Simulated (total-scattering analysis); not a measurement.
# Liquid Cu₇₀Zr₃₀: neutron diffraction with two isotopes of Cu

The sample is liquid Cu₇₀Zr₃₀ at 2450 K, 600 atoms in a periodic box. The method: classical molecular dynamics, Finnis-Sinclair Cu-Zr potential (Mendelev, file CuZr_mm.eam.fs of the LAMMPS distribution). The density is 6.81 g/cm³. All curves are averages over 8.0 ps. How it was made: 600 atoms placed at random at 7.13 g/cm³, melted at 2870 K for 8 ps, cooled at 50 K/ps. Whether it lies above its melting point isn't tested. F(Q) was worked out twice from the same atoms, with all Cu as ⁶⁵Cu and as ⁶³Cu.

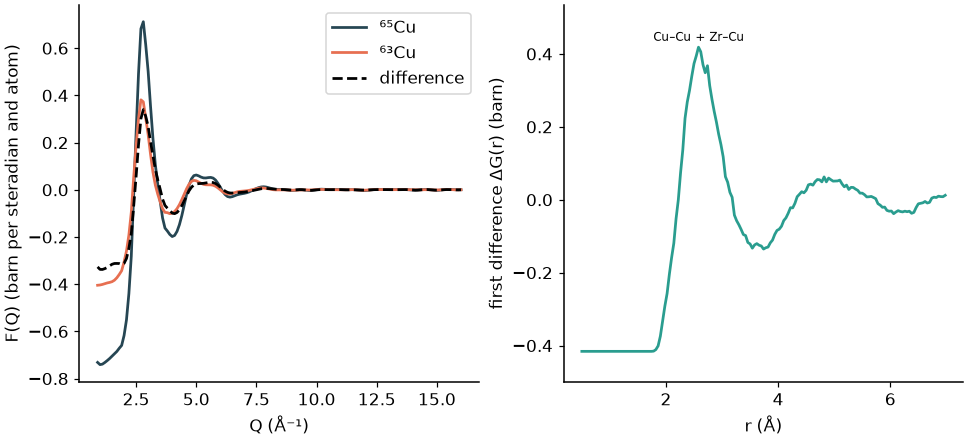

⁶⁵Cu scatters neutrons with a length of 10.20 fm, ⁶³Cu with 6.48 fm. All other atoms scatter as before, so in the difference of the two F(Q) every pair without Cu cancels. What is left weighs Cu–Cu with 73 % and Zr–Cu with 27 %. The right panel shows the same difference by distance, taken straight from the pair functions: a peak at 2.59 Å for Cu–Cu and Zr–Cu.

Values given without a source come from calculations.

Cost of the run (LAMMPS, dynamics of 15816 steps in all, Zr3Cu7, 600 atoms): 44 s of wall time on 1 thread of Arm Neoverse V1, shared host.
